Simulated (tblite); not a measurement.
# As7H3 at GFN1-xTB

What is the solvation energy at fixed shape (ALPB, furane) of As7H3 at GFN1-xTB? Input form: a Python script.

Program for the calculation: tblite 0.8.0.

5 further runs of the same task are left out: 1 that didn't finish, 4 set aside as unsound or not needed.

## (1) The molecule

As7H3 has 10 atoms, charge 0, and is taken as a singlet. Geometry: a GFN2-xTB relaxation, a rough one for these elements and not checked as a minimum.

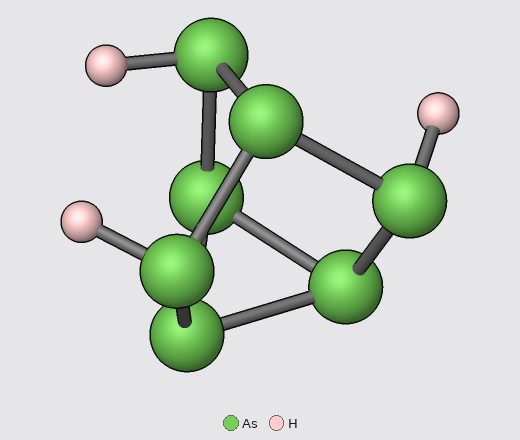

The structure, seen from a chosen angle (arsenic green, hydrogen pink).

## (2) Energy and gradient at GFN1-xTB

File molecule.xyz:

```xyz
10

As    -0.041680    -1.558430     0.857220
As    -1.460220     0.396220     1.336360
As    -0.608890     2.065070    -0.279950
As     0.393350     0.822030    -2.131270
As     0.081340    -1.590060    -1.601780
As     1.796700     1.625760    -0.292090
As     2.140860    -0.444130     1.091840
H     -2.558340    -0.086890     0.375000
H     -1.447930    -1.493960    -1.745850
H      1.704810     0.264390     2.390520
```

File run.py:

```python
"""GFN1-xTB energy and gradient"""
import json
import numpy as np
from tblite.interface import Calculator
from tblite.interface import symbols_to_numbers

symbols = list(map(str, np.loadtxt("molecule.xyz", skiprows=2, usecols=0, dtype=str, ndmin=1)))
numbers = np.array(symbols_to_numbers(symbols))
positions = np.loadtxt("molecule.xyz", skiprows=2, usecols=(1, 2, 3), ndmin=2) / 0.52917721

xtb = Calculator("GFN1-xTB", numbers, positions, charge=0, uhf=0)
wfn = xtb.singlepoint()

print(f"E(total): {wfn.get('energy'):.8f} Eh")
eps = np.atleast_2d(wfn.get("orbital-energies")) * 27.211386
occ = np.atleast_2d(wfn.get("orbital-occupations"))
filled = occ.sum(axis=0) if eps.shape[0] == 1 else occ[0]
homo = np.nonzero(filled > 0.5)[0].max()
print("  MO   occupation   energy/eV")
for i in range(max(0, homo - 4), min(eps.shape[1], homo + 5)):
    print(f"{i + 1:4d} {filled[i]:10.4f} {eps[0, i]:12.4f}")
mu = wfn.get("dipole") * 2.541746
print(f"dipole: {np.linalg.norm(mu):.4f} D, components " + " ".join(f"{c:.4f}" for c in mu))
q = wfn.get("charges")
g = wfn.get("gradient")
print("atom     charge      dE/dx        dE/dy        dE/dz   (Eh/bohr)")
for i, s in enumerate(symbols):
    print(f"{s:<2}{i + 1:<3} {q[i]:9.4f} {g[i, 0]:12.7f} {g[i, 1]:12.7f} {g[i, 2]:12.7f}")
print(f"gradient norm {np.linalg.norm(g):.6f} Eh/bohr")
out = {k: np.asarray(wfn.get(k)).tolist() for k in ("energy", "gradient", "charges", "dipole", "orbital-energies", "orbital-occupations")}
out.update(symbols=symbols, positions=(positions * 0.529177210903).tolist())
json.dump(out, open("results.json", "w"))
```

Run with:

```console
$ python run.py
```

Output:

```text
------------------------------------------------------------
  cycle        total energy    energy error   density error
------------------------------------------------------------
      1     -18.25024284543  -1.8260950E+01   8.1902909E-02
      2     -18.21042352514   3.9819320E-02   8.1848055E-02
      3     -18.16590698905   4.4516536E-02   1.0375478E-01
      4     -18.23956440535  -7.3657416E-02   4.7066439E-02
      5     -18.24974951173  -1.0185106E-02   3.1674620E-02
      6     -18.26185513026  -1.2105619E-02   7.8174033E-03
      7     -18.26234733175  -4.9220149E-04   3.0838544E-03
      8     -18.26240810155  -6.0769795E-05   1.4374514E-03
      9     -18.26243176006  -2.3658519E-05   3.7958340E-04
     10     -18.26242981208   1.9479885E-06   5.6056357E-04
     11     -18.26243268104  -2.8689604E-06   7.2391141E-05
     12     -18.26243253683   1.4420523E-07   1.2074743E-04
     13     -18.26243272080  -1.8396815E-07   6.3265322E-06
------------------------------------------------------------

 total:                                   0.016 sec
E(total): -18.26243272 Eh
  MO   occupation   energy/eV
  15     2.0000      -9.8756
  16     2.0000      -9.8023
  17     2.0000      -9.5608
  18     2.0000      -9.5366
  19     2.0000      -9.4424
  20     0.0000      -6.5453
  21     0.0000      -6.3936
  22     0.0000      -6.0354
  23     0.0000      -5.7451
dipole: 0.2340 D, components -0.1017 -0.2006 0.0645
atom     charge      dE/dx        dE/dy        dE/dz   (Eh/bohr)
As1      0.0226   -0.0048093   -0.0131736    0.0076545
As2      0.0370   -0.0018754    0.0044304    0.0172651
As3      0.0161   -0.0052011    0.0114257   -0.0027913
As4      0.0144   -0.0007697    0.0055908   -0.0123635
As5      0.0333    0.0106026   -0.0124781   -0.0074368
As6      0.0129    0.0087802    0.0108683   -0.0008902
As7      0.0324    0.0154382   -0.0104647   -0.0023525
H 8     -0.0540   -0.0064342   -0.0038653   -0.0081089
H 9     -0.0547   -0.0111954    0.0020193    0.0000406
H 10    -0.0602   -0.0045357    0.0056473    0.0089828
gradient norm 0.046734 Eh/bohr
```

It took 0.12 s on 1 thread of AMD EPYC 9R45 (Zen 5), shared host.

## (3) The polarisability at GFN1-xTB (ALPB furane)

File calc.py:

```python
"""GFN1-xTB finite-field polarizability"""
import json
import numpy as np
from tblite.interface import Calculator
from tblite.library import ffi

symbols = ["As", "As", "As", "As", "As", "As", "As", "H", "H", "H"]
numbers = np.array([33, 33, 33, 33, 33, 33, 33, 1, 1, 1])
positions = np.array([
    [-0.041680, -1.558430, 0.857220],
    [-1.460220, 0.396220, 1.336360],
    [-0.608890, 2.065070, -0.279950],
    [0.393350, 0.822030, -2.131270],
    [0.081340, -1.590060, -1.601780],
    [1.796700, 1.625760, -0.292090],
    [2.140860, -0.444130, 1.091840],
    [-2.558340, -0.086890, 0.375000],
    [-1.447930, -1.493960, -1.745850],
    [1.704810, 0.264390, 2.390520],
]) / 0.529177210903  # angstrom to bohr

def dipole(field):
    xtb = Calculator("GFN1-xTB", numbers, positions, charge=0, uhf=0)
    xtb.set("verbosity", 0)
    xtb.set("accuracy", 0.01)
    xtb.add("alpb-solvation", "furane")
    xtb.add("electric-field", ffi.new("double[3]", list(field)))
    return xtb.singlepoint()

F = 0.0005  # field step, atomic units
result = dipole([0.0, 0.0, 0.0])
alpha = np.array([(dipole(F * v).get('dipole') - dipole(-F * v).get('dipole')) / (2 * F) for v in np.eye(3)])
print(f"E = {result.get('energy'):.8f} Eh")
print("polarizability tensor (bohr^3)")
for row in alpha:
    print("".join(f"{v:12.4f}" for v in row))
w = np.linalg.eigvalsh((alpha + alpha.T) / 2)
print("principal values", np.round(w, 3), " isotropic %.3f" % w.mean())
out = {k: np.asarray(result.get(k)).tolist() for k in ("energy", "gradient", "charges", "dipole", "orbital-energies", "orbital-occupations")}
out.update(symbols=symbols, positions=(positions * 0.529177210903).tolist(), alpha=alpha.tolist())
json.dump(out, open("results.json", "w"))
```

Run with:

```console
$ python calc.py
```

Output:

```text
E = -18.27948005 Eh
polarizability tensor (bohr^3)
    338.8645      6.5804      5.1625
      6.5806    344.0348     -5.5829
      5.1619     -5.5832    342.1712
principal values [329.862 345.86  349.349]  isotropic 341.690
```

Run time: 0.24 s. Hardware: 1 thread of AMD EPYC 9R45 (Zen 5), shared host.

## (4) What came out

Level: GFN1-xTB.

```
                                        quantity         value
                         gas phase: total energy  -18.26243 Eh
                        gas phase: dipole moment        0.23 D
                          gas phase: HOMO energy      -9.44 eV
                          gas phase: LUMO energy      -6.55 eV
                        gas phase: HOMO–LUMO gap       2.90 eV
             gas phase: largest force on an atom    0.967 eV/Å
                      ALPB, furane: total energy  -18.27948 Eh
                     ALPB, furane: dipole moment        0.23 D
                       ALPB, furane: HOMO energy      -9.45 eV
                       ALPB, furane: LUMO energy      -6.55 eV
                     ALPB, furane: HOMO–LUMO gap       2.90 eV
          ALPB, furane: largest force on an atom    0.937 eV/Å
        ALPB, furane: mean static polarisability   341.7 bohr³
energy change from gas to solvent at fixed shape     -0.464 eV
```

In words: The solvent model (ALPB, furane) lowers the energy by 0.46 eV (−10.7 kcal/mol) at the same shape. The largest force (ALPB, furane) is 0.94 eV/Å: the shape isn't a stationary point for this species at this level. The largest force (gas phase) is 0.97 eV/Å: the shape isn't a stationary point for this species at this level.
